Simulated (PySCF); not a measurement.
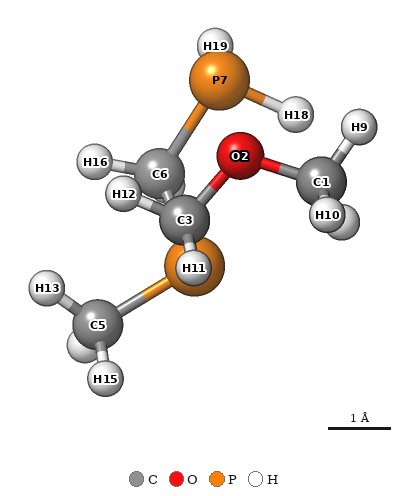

**Figure 1.** The structure as given in the input (ball-and-stick view, seen at a tilt; atoms are numbered from 1 in the order of the input).

Spin–spin coupling calculation, with input and output: C$_{4}$H$_{12}$OP$_{2}$

- system: C$_{4}$H$_{12}$OP$_{2}$, SMILES COCP(C)CP
- method: KT3/pcSseg-1 indirect spin-spin coupling, non-relativistic, gas phase (PySCF 2.14.0)

The geometry comes from this level: GFN2-xTB. It belongs to a series of runs on one base structure; here: KT3/pcSseg-1; grid level 1. Figures and captions count atoms from 1; the log counts them from 0 in places.

What the program printed:
```
final grid: 68392 points
cycle   1  E = -926.0536891273  dE =  4.727e-01  |g| = 7.590e-01  |ddm| = 3.831e+00
cycle   2  E = -925.6811849524  dE =  3.725e-01  |g| = 1.492e+00  |ddm| = 2.685e+00
cycle   3  E = -926.1736542120  dE = -4.925e-01  |g| = 2.215e-01  |ddm| = 2.142e+00
cycle   4  E = -926.1836002742  dE = -9.946e-03  |g| = 8.126e-02  |ddm| = 2.988e-01
cycle   5  E = -926.1850999006  dE = -1.500e-03  |g| = 2.552e-02  |ddm| = 1.120e-01
cycle   6  E = -926.1852834251  dE = -1.835e-04  |g| = 8.182e-03  |ddm| = 5.011e-02
cycle   7  E = -926.1853010751  dE = -1.765e-05  |g| = 2.259e-03  |ddm| = 1.185e-02
cycle   8  E = -926.1853024377  dE = -1.363e-06  |g| = 6.165e-04  |ddm| = 3.392e-03
cycle   9  E = -926.1853025269  dE = -8.916e-08  |g| = 2.190e-04  |ddm| = 9.341e-04
cycle  10  E = -926.1853025414  dE = -1.451e-08  |g| = 4.000e-05  |ddm| = 3.552e-04
cycle  11  E = -926.1853025416  dE = -1.735e-10  |g| = 3.399e-05  |ddm| = 7.893e-05
cycle  12  E = -926.1853025419  dE = -2.908e-10  |g| = 3.998e-06  |ddm| = 3.569e-05
converged SCF energy = -926.1853025419

Indirect spin-spin couplings (Hz)
  i      j    bonds     total        FC       PSO       DSO        SD
  0 C    1 O    1     14.734    15.067    -0.202    -0.131         -
  0 C    2 C    2     -2.967    -2.665    -0.292    -0.010         -
  0 C    3 P    3     10.848    10.911    -0.170     0.025     0.082
  0 C    4 C    4      0.391     0.402     0.048    -0.059         -
  0 C    6 P    5     -0.609    -0.631     0.087     0.000    -0.066
  0 C    7 H    1    146.938   145.714     0.323     0.901         -
  0 C    8 H    1    152.313   151.160     0.339     0.813         -
  0 C    9 H    1    147.553   146.341     0.380     0.832         -
  0 C   10 H    3      3.743     3.686    -0.049     0.107         -
  0 C   11 H    3      9.179     9.279     0.455    -0.555         -
  0 C   12 H    5      0.214     0.288     0.159    -0.233         -
  0 C   13 H    5     -0.261    -0.169     0.175    -0.267         -
  0 C   15 H    5      0.201     0.279     0.218    -0.295         -
  0 C   17 H    6      0.798     0.667    -0.166     0.296         -
  0 C   18 H    6     -0.401    -0.247     0.167    -0.321         -
  1 O    2 C    1     17.685    17.577     0.267    -0.158         -
  1 O    3 P    2     -7.316    -7.511     1.586    -0.027    -1.363
  1 O    4 C    3     -1.490    -1.631     0.108     0.033         -
  1 O    5 C    3      1.276     1.273     0.025    -0.023         -
  1 O    6 P    4    -51.325   -51.380    -0.457    -0.084     0.595
  1 O    7 H    2     -2.230    -1.665    -0.635     0.071         -
  1 O    8 H    2    -11.990   -11.333    -0.679     0.022         -
  1 O    9 H    2     -2.527    -1.973    -0.650     0.097         -
  1 O   10 H    2     -2.462    -1.781    -0.743     0.062         -
  1 O   11 H    2    -12.797   -12.143    -0.612    -0.042         -
  1 O   12 H    4      0.207     0.156    -0.017     0.068         -
  1 O   13 H    4     -0.503    -0.607    -0.073     0.176         -
  1 O   14 H    4      0.344     0.255    -0.032     0.121         -
  1 O   15 H    4     -0.335    -0.300    -0.045     0.010         -
  1 O   16 H    4      1.054     1.009    -0.109     0.153         -
  1 O   17 H    5      0.384     0.402     0.129    -0.147         -
  1 O   18 H    5    -14.137   -14.300    -0.059     0.222         -
  2 C    3 P    1     -5.024    -9.315    -2.668     0.292     6.667
  2 C    4 C    2      0.535     0.654    -0.165     0.047         -
  2 C    5 C    2     -0.703    -0.632    -0.135     0.064         -
  2 C    6 P    3     -1.692    -1.761     0.163     0.038    -0.132
  2 C    7 H    3      2.920     2.898    -0.106     0.128         -
  2 C    8 H    3     11.088    11.168     0.463    -0.543         -
  2 C    9 H    3      1.603     1.570     0.013     0.021         -
  2 C   10 H    1    151.436   150.054     0.210     1.172         -
  2 C   11 H    1    160.763   159.461     0.096     1.206         -
  2 C   12 H    3      3.942     3.850    -0.199     0.291         -
  2 C   13 H    3     11.283    11.385     0.229    -0.330         -
  2 C   14 H    3     -0.118    -0.150    -0.088     0.119         -
  2 C   15 H    3      1.626     1.611    -0.172     0.187         -
  2 C   16 H    3      8.731     8.900     0.189    -0.358         -
  2 C   17 H    4     -0.197    -0.180     0.030    -0.048         -
  2 C   18 H    4     -1.105    -0.908     0.181    -0.378         -
  3 P    4 C    1    -15.526   -18.332    -3.065     0.201     5.670
  3 P    5 C    1    -17.187   -19.852    -3.234     0.267     5.633
  3 P    6 P    2      3.673     6.250    -1.716     0.033    -0.895
  3 P    7 H    4     -6.915    -7.050    -0.296     0.627    -0.196
  3 P    8 H    4     -0.202    -0.037     0.295    -0.345    -0.115
  3 P    9 H    4     -0.943    -0.818     0.100    -0.200    -0.026
  3 P   10 H    2     19.997    20.212    -0.388    -0.001     0.173
  3 P   11 H    2     -5.906    -5.038    -0.448    -0.010    -0.412
  3 P   12 H    2     -2.502    -2.128    -0.076    -0.162    -0.135
  3 P   13 H    2      5.624     5.644    -0.255    -0.113     0.349
  3 P   14 H    2      7.163     7.130    -0.150    -0.113     0.296
  3 P   15 H    2     -5.069    -4.790    -0.176    -0.035    -0.068
  3 P   16 H    2      9.176     9.690    -0.664     0.018     0.131
  3 P   17 H    3      2.166     2.063    -0.144     0.360    -0.112
  3 P   18 H    3     13.607    13.844     0.127    -0.433     0.069
  4 C    5 C    2     -1.377    -1.226    -0.179     0.028         -
  4 C    6 P    3      4.256     4.488    -0.225    -0.085     0.078
  4 C    7 H    5     -0.433    -0.305     0.053    -0.181         -
  4 C    8 H    5     -0.181    -0.086     0.197    -0.291         -
  4 C   10 H    3     -0.420    -0.424    -0.063     0.067         -
  4 C   11 H    3      2.422     2.383    -0.169     0.207         -
  4 C   12 H    1    142.128   140.136     1.238     0.755         -
  4 C   13 H    1    144.227   142.204     1.316     0.707         -
  4 C   14 H    1    140.145   138.061     1.378     0.706         -
  4 C   15 H    3      5.388     5.290    -0.161     0.260         -
  4 C   16 H    3     -0.372    -0.340     0.018    -0.051         -
  4 C   17 H    4     -0.408    -0.273     0.120    -0.255         -
  4 C   18 H    4      0.394     0.505     0.120    -0.231         -
  5 C    6 P    1    -10.685   -18.948     1.274     0.222     6.768
  5 C    7 H    5      0.325     0.339    -0.024     0.010         -
  5 C    9 H    5      0.303     0.377     0.210    -0.284         -
  5 C   10 H    3      6.290     6.439     0.216    -0.365         -
  5 C   11 H    3      4.587     4.470    -0.171     0.288         -
  5 C   12 H    3      3.924     3.868    -0.134     0.189         -
  5 C   13 H    3      0.107     0.084    -0.075     0.098         -
  5 C   14 H    3      9.357     9.515     0.211    -0.369         -
  5 C   15 H    1    146.521   144.447     1.016     1.059         -
  5 C   16 H    1    149.978   147.908     1.062     1.008         -
  5 C   17 H    2     -2.240    -2.434     0.070     0.125         -
  5 C   18 H    2     -2.266    -2.396     0.039     0.090         -
  6 P    7 H    6     -0.568    -0.591    -0.012     0.106    -0.071
  6 P    9 H    6     -3.854    -3.797     0.469    -0.447    -0.078
  6 P   10 H    4     -4.509    -4.428     0.536    -0.517    -0.100
  6 P   11 H    4     -0.511    -0.403    -0.109     0.129    -0.127
  6 P   12 H    4     -0.311    -0.250     0.059    -0.168     0.048
  6 P   13 H    4     -0.610    -0.639     0.148    -0.326     0.207
  6 P   14 H    4      2.258     2.387     0.301    -0.449     0.019
  6 P   15 H    2     23.854    23.435     0.245    -0.073     0.247
  6 P   16 H    2     -1.987    -0.822    -0.437    -0.166    -0.562
  6 P   17 H    1    152.969   148.501     4.081     0.633    -0.247
  6 P   18 H    1    140.910   136.734     4.057     0.483    -0.364
  7 H    8 H    2    -12.238   -12.219     2.213    -2.232         -
  7 H    9 H    2     -8.857    -8.855     2.112    -2.114         -
  7 H   10 H    4      0.350     0.210    -0.034     0.173         -
  7 H   11 H    4     -1.323    -1.026     1.605    -1.902         -
  7 H   12 H    6     -0.258     0.084     0.566    -0.909         -
  7 H   13 H    6     -0.165     0.188     0.418    -0.771         -
  7 H   14 H    6     -0.177     0.014     0.090    -0.280         -
  7 H   15 H    6     -0.289     0.066     0.707    -1.062         -
  7 H   16 H    6     -0.212    -0.009     0.185    -0.388         -
  7 H   17 H    7      0.629    -0.158    -1.362     2.149         -
  7 H   18 H    7     -0.695    -0.180     0.386    -0.901         -
  8 H    9 H    2    -11.834   -11.696     2.334    -2.472         -
  8 H   10 H    4     -0.893    -0.671     1.574    -1.796         -
  8 H   11 H    4      0.588     0.811     1.698    -1.921         -
  8 H   13 H    6     -0.196     0.112     0.775    -1.083         -
  8 H   14 H    6     -0.238     0.004     0.725    -0.966         -
  8 H   15 H    6     -0.312    -0.005     0.813    -1.121         -
  8 H   16 H    6     -0.304    -0.012     0.674    -0.966         -
  8 H   17 H    7      0.580     0.054    -0.764     1.290         -
  8 H   18 H    7     -0.529    -0.003     0.392    -0.917         -
  9 H   10 H    4      0.700     0.294    -1.310     1.716         -
  9 H   11 H    4     -0.602    -0.429     1.245    -1.418         -
  9 H   13 H    6     -0.226     0.050     0.682    -0.958         -
  9 H   15 H    6     -0.179     0.102     0.913    -1.193         -
  9 H   16 H    6     -0.365    -0.035     0.934    -1.265         -
  9 H   18 H    7     -0.547    -0.032     0.928    -1.442         -
 10 H   11 H    2    -11.924   -12.199     1.803    -1.527         -
 10 H   12 H    4     -0.164    -0.237    -0.006     0.080         -
 10 H   13 H    4     -0.965    -0.630     1.012    -1.347         -
 10 H   14 H    4      0.304     0.024    -0.811     1.092         -
 10 H   15 H    4     -0.728    -0.461     0.874    -1.142         -
 10 H   16 H    4      2.757     3.302     1.295    -1.839         -
 10 H   17 H    5      0.403     0.642     0.870    -1.109         -
 10 H   18 H    5     -0.302     0.329     1.051    -1.681         -
 11 H   12 H    4      0.518    -0.124    -1.739     2.381         -
 11 H   13 H    4     -0.796    -0.572     0.823    -1.047         -
 11 H   14 H    4     -0.156    -0.187     0.140    -0.109         -
 11 H   15 H    4      0.411    -0.189    -1.464     2.063         -
 11 H   16 H    4     -0.926    -0.652     0.990    -1.263         -
 11 H   17 H    5     -0.249     0.175     0.715    -1.140         -
 11 H   18 H    5     -0.638     0.007     0.599    -1.244         -
 12 H   13 H    2    -12.784   -12.958     2.583    -2.409         -
 12 H   14 H    2    -12.526   -12.698     2.576    -2.404         -
 12 H   15 H    4      0.476    -0.188    -1.639     2.303         -
 12 H   16 H    4     -0.380    -0.310     0.477    -0.547         -
 12 H   17 H    5     -0.451    -0.036     0.602    -1.016         -
 12 H   18 H    5     -0.320    -0.030     0.430    -0.720         -
 13 H   14 H    2    -15.227   -15.402     2.604    -2.428         -
 13 H   17 H    5     -0.280     0.016     0.441    -0.737         -
 13 H   18 H    5     -0.293    -0.082     0.365    -0.576         -
 14 H   15 H    4     -0.439    -0.233     0.942    -1.147         -
 14 H   16 H    4     -0.982    -0.602     1.033    -1.413         -
 14 H   17 H    5     -0.506    -0.134     0.633    -1.006         -
 15 H   16 H    2    -11.959   -12.526     2.219    -1.651         -
 15 H   17 H    3     13.480    14.308     1.466    -2.294         -
 15 H   18 H    3     -0.572    -0.429     0.446    -0.588         -
 16 H   17 H    3      1.134     0.953    -0.139     0.321         -
 16 H   18 H    3     11.238    10.651    -0.682     1.269         -
 17 H   18 H    2    -13.902   -13.829     0.353    -0.426         -
```

This output came from the following input.

Input file:
```
{"job": {"kind": "j", "xc": "KT3", "basis": "pcSseg-1", "grid": 1}, "charge": 0, "multiplicity": 1}
C      1.814450     1.799512     0.337613
O      0.984975     0.946503     1.083831
C      0.986265    -0.379497     0.629857
P     -0.026065    -0.543422    -0.940601
C     -0.164081    -2.387895    -0.946092
C     -1.658619    -0.127112    -0.153620
P     -1.593443     1.497065     0.781109
H      1.561384     1.767000    -0.729318
H      1.653368     2.805038     0.721017
H      2.867599     1.519908     0.459671
H      2.011062    -0.738703     0.450191
H      0.528546    -0.979269     1.424060
H     -0.426176    -2.776099     0.038013
H     -0.925049    -2.678119    -1.668426
H      0.788338    -2.809938    -1.263063
H     -1.956064    -0.916302     0.546339
H     -2.405961    -0.061947    -0.949154
H     -1.128320     2.242520    -0.303083
H     -2.922013     1.830006     0.474197
```

The first line tells a small driver script what to run in PySCF; the rest is the geometry in Å.

Command:
```bash
OMP_NUM_THREADS=1 python <driver script> task.json out
```

Summary:

| quantity | value |
| --- | --- |
| outcome | converged |
| total energy | −926.185303 hartree |
| HOMO | −5.31 eV |
| LUMO | −0.17 eV |
| dipole moment | 1.82 D |
| hardware | 1 CPU thread, shared host |
| wall time | 41 s |
| peak memory | 0.79 GiB |

Remarks:

Settings chosen away from the usual ones: KT3/pcSseg-1; grid level 1.

Hardware: one thread of Arm Neoverse V1. The machine was shared with other jobs.
